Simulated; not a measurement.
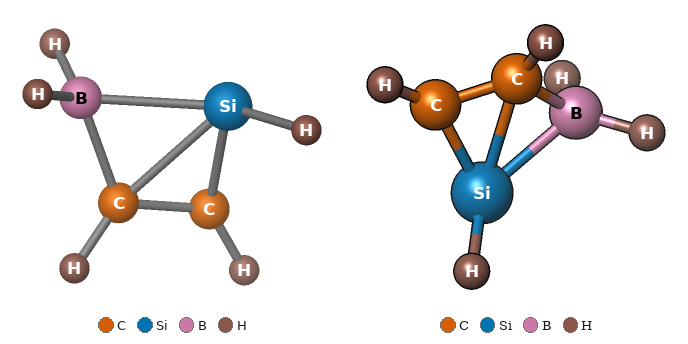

Two views of one molecule.

The computed structure is the end point of a PBE-D4/def2-SVP optimisation. No frequency run is at hand to confirm it as a minimum.

> Which formula does it have?

C2H5BSi, 9 atoms: 2 carbon, 5 hydrogen, 1 boron and 1 silicon.

> Count the bonded pairs by element.

2 C–Si, 2 B–H, 2 C–H, 1 C–C, 1 Si–H, 1 B–Si, 1 C–B. Sticks follow a distance rule.

> Which point group does it belong to?

C1.

> How many atoms are distinct by symmetry?

9: 1 C, 1 C, 1 Si, 1 B, 1 H, 1 H, 1 H, 1 H, 1 H.

Cost: the calculation behind this (9 atoms in its input) took 51 s on 2 threads of Arm Neoverse V2. The host was shared with other jobs. The program was a development build.
